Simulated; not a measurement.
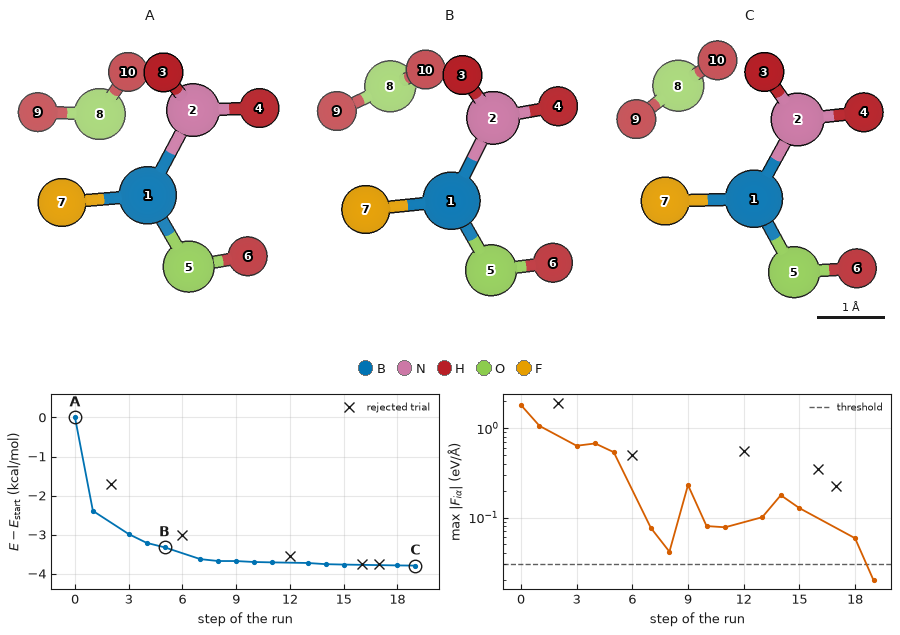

Frames of a relaxation of BNH₅O₂F, marked on the history of the run. A ball-and-stick model, seen from a free direction.

The run was meant to prepare an end point of a later path (reaction) calculation, from a guessed geometry; whether the relaxed structure still is that end point isn't judged here.

These are results of an electronic-structure code, RHF/6-31G*, not measurements. Settings: no spin polarisation; force threshold 0.03 eV/Å; at most 50 steps.

What happens along the run?

The atom that moves furthest after the best rigid fit is O8 (0.57 Å). Largest moves by element: O 0.57 Å, H 0.37 Å, N 0.18 Å, F 0.17 Å, B 0.12 Å. Among the contacts that change: B1–N2 1.488 → 1.411 Å, O8–H10 0.971 → 0.948 Å, B1–F7 1.325 → 1.332 Å, B1–O5 1.345 → 1.350 Å. Among the angles between lasting bonds that change: B1–N2–H4 120.0° → 124.1°, B1–N2–H3 116.9° → 120.6°. Over 14 accepted moves (19 points after the start) the energy falls by 3.79 kcal/mol. The largest force component goes from 1.8 to 0.02 eV/Å. The line search rejected the trial steps at points 2, 6, 12, 16, 17 of the run, counted from 0. From step 0 to 5: O8 moves most (0.50 Å), energy −3.33 kcal/mol. From step 5 to 19: F7 moves most (0.33 Å), energy −0.47 kcal/mol.

```
step  E − E(0), kcal/mol  largest force component, eV/Å      note
   0                0.00                         1.8240          
   1               -2.39                         1.0636          
   2               -1.70                         1.9381  rejected
   3               -2.99                         0.6371          
   4               -3.21                         0.6762          
   5               -3.33                         0.5399          
   6               -3.02                         0.5029  rejected
   7               -3.63                         0.0765          
   8               -3.68                         0.0414          
   9               -3.68                         0.2311          
  10               -3.70                         0.0802          
  11               -3.71                         0.0777          
  12               -3.55                         0.5610  rejected
  13               -3.73                         0.1008          
  14               -3.76                         0.1778          
  15               -3.77                         0.1275          
  16               -3.75                         0.3463  rejected
  17               -3.75                         0.2284  rejected
  18               -3.79                         0.0586          
  19               -3.79                         0.0197
```

Limits of the set-up: the start holds two separate molecules, 2.3 Å apart at their closest, whose relative position is a soft coordinate and is computed without a dispersion correction; Hartree-Fock leaves out electron correlation.

The run behind this (10 atoms in its input) took 38 s of wall time on one thread of Arm Neoverse V2, with a peak memory of 0.14 GiB. The command was `dft run input.yaml --threads 1 --pin off --max-ram 2048MiB --backend cpu --events-out ev --progress --plain --runs-dir out`. The host was shared with other jobs. The program was a development build.
